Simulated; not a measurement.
C2H4NO: several calculations on one system

**1. Relaxation**

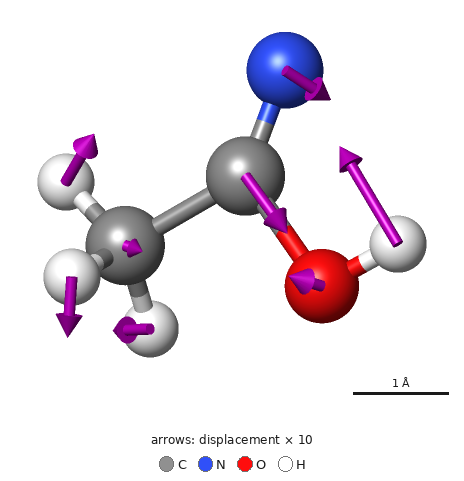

This is a relaxation of C₂H₄NO (charge −1). The starting structure is drawn; purple arrows show the displacements, magnified 10 times. The two geometries are superimposed by the best rigid fit.

A ball-and-stick model, seen at a tilt.

The run was meant to prepare an end point of a later path (torsion) calculation, from a guessed geometry; whether the relaxed structure still is that end point isn't judged here.

Theory: RKS PBE0-D4/cc-pVDZ.

Input file:
```yaml
crystal:
  periodic: [false, false, false]
  atoms:
    - { symbol: C, position_ang: [-0.02722, 0.9451, -0.23835] }
    - { symbol: C, position_ang: [0.45517, -0.43181, 0.21052] }
    - { symbol: "N", position_ang: [1.48984, -0.89626, 0.578] }
    - { symbol: O, position_ang: [-0.87679, -1.29034, 0.10081] }
    - { symbol: H, position_ang: [-0.49928, 0.87416, -1.21877] }
    - { symbol: H, position_ang: [-0.76274, 1.33067, 0.46962] }
    - { symbol: H, position_ang: [0.81886, 1.63289, -0.28944] }
    - { symbol: H, position_ang: [-0.59784, -2.16441, 0.38761] }
total_charge: -1
basis:
  gaussian: { orbitals: cc-pVDZ }
hamiltonian:
  xc: pbe0
  dispersion: d4
relax:
  f_tol: 0.015
  max_steps: 40
```

Run as
```bash
dft run input.yaml --threads 1 --pin off --max-ram 2048MiB --backend cpu --events-out ev --progress --plain --runs-dir out
```

Q: Which element moves most?

A: Hydrogen: up to 0.12 Å, against 0.08 Å for carbon.

Q: What did the optimiser do to the structure, and how much energy did it gain?

A: After 8 geometry steps the energy has fallen by 0.130 eV. The largest force component goes from 2.3 to 0.0016 eV/Å. H8 moves most after the best rigid fit: 0.12 Å. Largest moves by element: H 0.12 Å, C 0.08 Å, N 0.06 Å, O 0.04 Å. Some distances before and after: C2–O4 1.588 → 1.494 Å, C2–N3 1.192 → 1.227 Å, C1–H5 1.090 → 1.108 Å, O4–H8 0.961 → 0.971 Å. Bond angles that change, for instance: C2–O4–H8 103.2° → 96.0°, C1–C2–N3 135.8° → 131.9°, H5–C1–H6 108.3° → 105.9°.

**2. Relaxation**

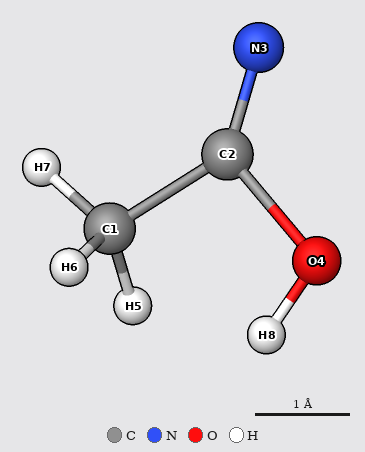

This is the input geometry for a relaxation of C$_{2}$H$_{4}$NO (charge −1). The picture is a ball-and-stick view, seen at a tilt.

The run was meant to prepare an end point of a later path (torsion) calculation, from a guessed geometry; whether the relaxed structure still is that end point isn't judged here.

Theory: RKS PBE0-D4/cc-pVDZ.

The input:
```yaml
crystal:
  periodic: [false, false, false]
  atoms:
    - { symbol: C, position_ang: [-0.02722, 0.9451, -0.23835] }
    - { symbol: C, position_ang: [0.45517, -0.43181, 0.21052] }
    - { symbol: "N", position_ang: [1.48984, -0.89626, 0.578] }
    - { symbol: O, position_ang: [-0.87679, -1.29034, 0.10081] }
    - { symbol: H, position_ang: [-0.49928, 0.87416, -1.21877] }
    - { symbol: H, position_ang: [-0.76274, 1.33067, 0.46962] }
    - { symbol: H, position_ang: [0.81886, 1.63289, -0.28944] }
    - { symbol: H, position_ang: [-1.52251, -0.65268, -0.2162] }
total_charge: -1
basis:
  gaussian: { orbitals: cc-pVDZ }
hamiltonian:
  xc: pbe0
  dispersion: d4
relax:
  f_tol: 0.015
  max_steps: 40
output:
  orbitals: {}
```

Launched with:
```bash
dft run input.yaml --threads 1 --pin off --max-ram 2048MiB --backend cpu --events-out ev --progress --plain --runs-dir out
```

Where does the relaxation end?

Answer. The largest move after the best rigid fit is that of H5, 0.12 Å. By element the largest moves are H 0.12 Å, C 0.06 Å, O 0.05 Å, N 0.05 Å. Some distances before and after: C2–O4 1.588 → 1.523 Å, C2–N3 1.192 → 1.218 Å, C1–H5 1.090 → 1.111 Å, C1–C2 1.526 → 1.542 Å. Among the angles between lasting bonds that change: C1–C2–N3 135.8° → 130.4°, C1–C2–O4 101.7° → 105.4°, C2–O4–H8 103.2° → 106.4°. The energy falls by 0.077 eV in 6 geometry steps. Largest force component: 1.9 eV/Å at the start, 0.0039 eV/Å at the end.

The structure at the end:

```xyz
8

C    -0.0260    0.9478   -0.2448
C     0.4112   -0.4636    0.1979
N     1.5050   -0.8825    0.5336
O    -0.8505   -1.3149    0.1415
H    -0.4490    0.9635   -1.2720
H    -0.8060    1.3824    0.4164
H     0.8527    1.6084   -0.2228
H    -1.5622   -0.7294   -0.1536
```

After the run, drawn alike:

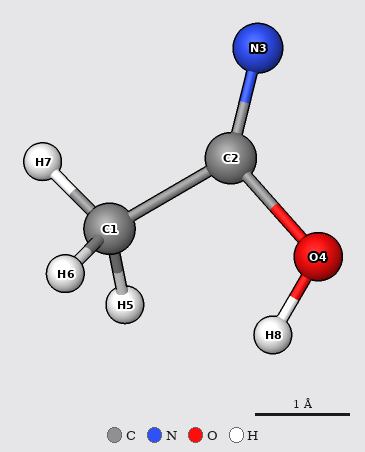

**3. Path**

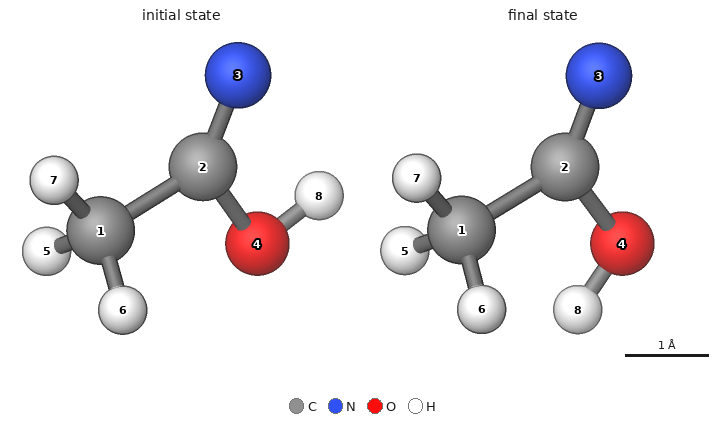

The two relaxed end points of a path for C2H4NO (charge −1). A ball-and-stick model, seen at a tilt.

All numbers below come from RKS PBE0-D4/cc-pVDZ.

Set-up: 7 movable images; climbing image; force threshold 0.05 eV/Å; iteration limit 60.

Start:
```xyz
8

C    -0.0375    0.9253   -0.2371
C     0.3897   -0.4769    0.1966
N     1.4779   -0.9349    0.5293
O    -0.8803   -1.2621    0.1357
H    -0.4800    0.9224   -1.2525
H    -0.8158    1.3410    0.4325
H     0.8386    1.5897   -0.2274
H    -0.4926   -2.1045    0.4228
```

End:
```xyz
8

C    -0.0484    0.7558   -0.1972
C     0.6424   -0.5440    0.2637
N     1.8064   -0.7606    0.5509
O    -0.4586   -1.5957    0.3034
H    -0.5182    0.6600   -1.1994
H    -0.8570    1.0798    0.4925
H     0.7060    1.5543   -0.2442
H    -1.2727   -1.1495    0.0304
```

Q: Predict the minimum-energy path and its barrier.

A: The highest point, image 5, lies 10.0 kcal/mol above the start and 1.3 kcal/mol above the end; the end is at +8.7 kcal/mol relative to the start. The motion is a rotation about the C2–O4 bond by about 180°. No bond forms or breaks between the ends. Among the angles between lasting bonds that change up to the highest image: C2–O4–H8 96.0° → 102.3°. The band converged in 7 iterations. The largest component of the band force went from 29 to 0.043 eV/Å. The climbing image converged on the top of the path. Its vibrational analysis gives one imaginary mode (304i cm⁻¹), as a transition state must have.

Energies of the converged images:

```json
{"image": "0", "path (Å)": "0.00", "E (kcal/mol)": "0.0"}
{"image": "1", "path (Å)": "0.27", "E (kcal/mol)": "1.3"}
{"image": "2", "path (Å)": "0.55", "E (kcal/mol)": "4.4"}
{"image": "3", "path (Å)": "0.82", "E (kcal/mol)": "7.5"}
{"image": "4", "path (Å)": "1.09", "E (kcal/mol)": "9.4"}
{"image": "5", "path (Å)": "1.37", "E (kcal/mol)": "10.0"}
{"image": "6", "path (Å)": "1.66", "E (kcal/mol)": "9.6"}
{"image": "7", "path (Å)": "1.96", "E (kcal/mol)": "8.9"}
{"image": "8", "path (Å)": "2.26", "E (kcal/mol)": "8.7"}
```

The geometry at the top of the path:

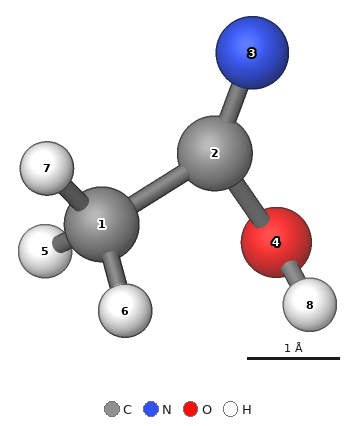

The run took roughly 110 core-seconds on a shared host.
